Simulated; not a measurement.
# SrBeBrN (built on the sites of a database entry of Sr2BrN): relaxing the cell for a phonon run, part 2 of 2

Task: relax SrBeBrN (built on the sites of a database entry of Sr2BrN) tightly.

DFT PBEsol, scalar-relativistic, plane waves, PAW.

So far. Step 2 (Probe on a coarse mesh): The coarse mesh shows a gap of 2.21 eV and a pressure of 6.2 GPa.

The structure was built from a prototype and need not be the compound's stable phase.

### Step 4. Bringing the structure to rest (continued)

Relaxation path:

| step | energy less that of the first step (eV) | largest force component (eV/Å) | pressure (GPa) | volume (Å³) |
| --- | --- | --- | --- | --- |
| 1 | 0.0000 | 0.0495 | 0.03 | 65.13 |
| 2 | 0.0003 | 0.0590 | -0.20 | 65.25 |
| 3 | -0.0002 | 0.0173 | -0.02 | 65.14 |
| 4 | -0.0002 | 0.0210 | -0.02 | 65.18 |
| 5 | -0.0002 | 0.0068 | -0.01 | 65.17 |
| 6 | -0.0002 | 0.0037 | -0.02 | 65.19 |
| 7* | -0.0003 | 0.0036 | -0.01 | 65.19 |

Relaxation steps marked * repeat the geometry before them on a plane-wave basis chosen anew for their cell, so energy and pressure can jump there. Relaxation step 2 was tried and not accepted.

The run keeps the 6 symmetry operations that it works with, so distortions that break them were not tested.

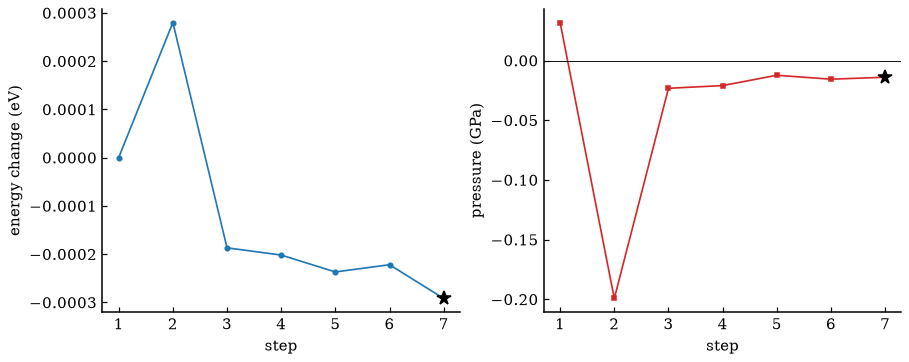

Energy and pressure along the relaxation. Stars mark steps on a basis chosen anew.

| conventional cell, symmetrised | before | after | change |
| --- | --- | --- | --- |
| a (Å) | 3.379 | 3.377 | -0.1 % |
| b (Å) | 3.379 | 3.377 | -0.1 % |
| c (Å) | 19.760 | 19.806 | +0.2 % |
| volume (Å³/atom) | 16.28 | 16.30 | +0.1 % |

The relaxed structure:

```
Sr Be Br N
1.0
     1.68831    0.97474    6.60216
    -1.68831    0.97474    6.60216
     0.00000   -1.94949    6.60216
Sr Be Br N
1 1 1 1
Direct
  0.22612 0.22612 0.22612
  0.78521 0.78521 0.78521
  0.00847 0.00847 0.00847
  0.48020 0.48020 0.48020
```

Numbers from this step:

```yaml
pressure: -0.01400 GPa
gap_on_the_k_mesh: 1.719 eV
volume_per_atom: 16.30 Å³
direct_gap_on_mesh: 1.954 eV
```

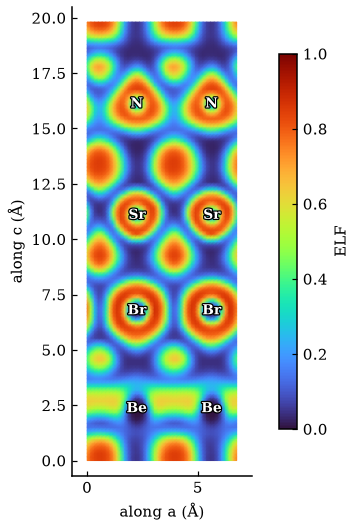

ELF in the ac plane of the conventional cell at fractional y = 0.333, with atoms of Sr and Be and Br and N within 0.2 Å of it. It is the smooth field of the valence electrons, not physical close to the nuclei.

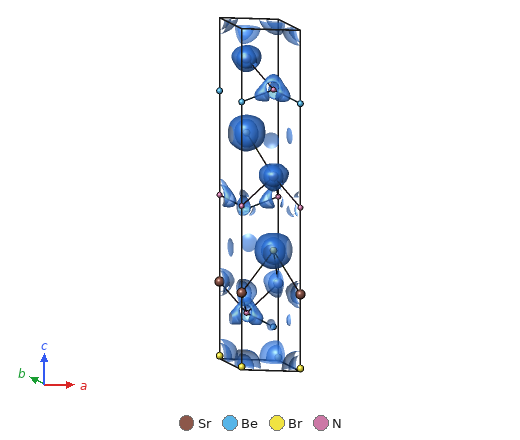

Surface of ELF = 0.8. Bonds to atoms that aren't drawn are left out.

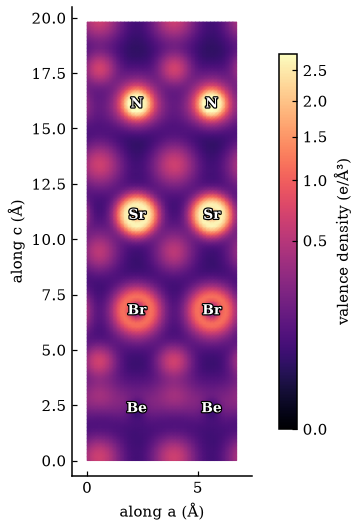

Valence density in the ac plane of the conventional cell at fractional y = 0.333, with atoms of Sr and Be and Br and N within 0.2 Å of it. It is the smooth field of the valence electrons, not physical close to the nuclei. The colour scale is stretched toward low values.

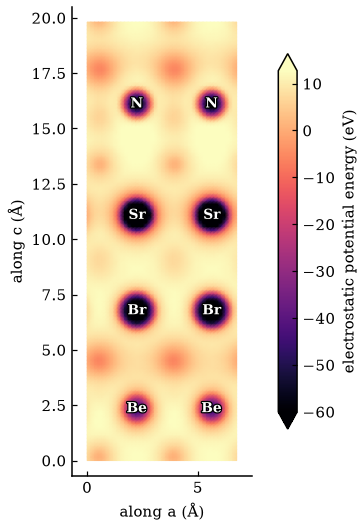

Electrostatic potential energy in the ac plane of the conventional cell at fractional y = 0.333, with atoms of Sr and Be and Br and N within 0.2 Å of it. With pseudopotentials it is smooth inside the atoms' cores, unlike the true potential.

In this step the volume went from 16.28 to 16.30 Å³/atom.

### Step 5. Relaxing to small forces for the phonons

Phonons need a cell at rest on their own settings, so the relaxation is repeated with tight tolerances on forces and stress on the k mesh and occupations of the first response run.

File input.yaml:

```yaml
crystal:
  lattice:
    - [1.6883103768, 0.9747447289, 6.6021566946]
    - [-1.6883103768, 0.9747447289, 6.6021566946]
    - [0.0, -1.9494946227, 6.602155932]
  atoms:
    - { symbol: Sr, position: [0.2261184193, 0.2261184193, 0.2261184193] }
    - { symbol: Be, position: [0.7852134189, 0.7852134189, 0.7852134189] }
    - { symbol: Br, position: [0.0084721707, 0.0084721707, 0.0084721707] }
    - { symbol: "N", position: [0.4801959912, 0.4801959912, 0.4801959912] }
kpoints:
  mp_grid: { grid: [9, 9, 9] }
hamiltonian:
  xc: pbesol
scf:
  occupations: { method: fixed }
output:
  forces: true
  stress: true
  eigenvalues: true
relax:
  adjacent_minimum: "off"
  f_tol: 0.001
  max_steps: 60
  cell: { stress_tol: 0.01 }
```

Started as:

```sh
dft run input.yaml --threads 8 --pin off --max-ram 14336MiB --backend cpu --events-out ev --progress --plain --runs-dir out
```

Numbers of over 12 decimals in the logs are rounded to 6 here.

The log of the run:

```text
[...]
Crystal: 4 atoms, lattice volume = 65.190 Å³
Basis set: ecut = 420 eV, 1271 PW (Γ), FFT grids on a1−a3, a2−a3, a3, exchange–correlation on 48×48×96 points (8 copies of the dense FFT grid, shifted against one another)
Bands: 16, of which v1, the nominal top of the filled ones, is band 12 counted from 1 (11 counted from 0)
Symmetry: 6 space group operations
[...]
--- Relaxed structure (6 steps of the walk, 5 accepted, 2 SCFs on fresh bases) ---
[...]
cell:  # Å, volume = 65.1790 Å³
    - [1.688041, 0.974589, 6.603155]
    - [-1.688041, 0.974589, 6.603155]
    - [0, -1.949183, 6.603154]
  atoms:
    - { symbol: Sr, position: [0.226114, 0.226114, 0.226114] }
    - { symbol: Be, position: [0.785206, 0.785206, 0.785206] }
    - { symbol: Br, position: [0.00847137, 0.00847137, 0.00847137] }
    - { symbol: N, position: [0.480209, 0.480209, 0.480209] }
[key lines of the parts left out:]
SCF converged after 9 iterations
Free energy (F): -6700.220639 eV
Fermi energy:    7.817928 eV
P = ⅓ Tr σ = -0.0009 GPa (-0.009 kbar)
```

Run time: 10 s. Hardware: 8 threads of Arm Neoverse V2, shared host; peak memory 0.53 GiB; 74 s of CPU time.

Little changed from the start: no atom moved by 0.005 Å and no cell edge by 0.1 %.

This step gave:

| Property | Result |
| --- | --- |
| pressure | -9.21e-4 GPa |
| gap on the k-mesh | 1.717 eV |
| volume per atom | 16.29 Å³ |
| direct gap on mesh | 1.952 eV |

The largest force component left is 0.48 meV/Å and the pressure is -0.001 GPa, within the tolerances set. The cell now holds 16.29 Å³/atom.

### Step 6. Outcome

- space group after relaxation (within 0.01 Å): R3m
- lattice constant a: 3.376 Å
- lattice constant b: 3.376 Å
- lattice constant c: 19.809 Å
- volume per atom: 16.3 Å³
- gap on the k-mesh: 1.72 eV

In words: The largest force component left is 0.48 meV/Å and the pressure is -0.001 GPa, within the tolerances set. The cell now holds 16.29 Å³/atom. The relaxation keeps the symmetry of its start, so it says nothing on stability against lower symmetry. The starting cell was built on a prototype and not taken from a measurement, so the phase need not exist.

[Logs are printed without paths, hosts, clocks, repeated set-up lines and the standing remarks that a program may print on its own settings, such as how far it seeks lower states.]

[Hosts, paths, dates, database ids (printed as entryN), source tags and the programs' standing remarks are cut or masked in the printed files.]
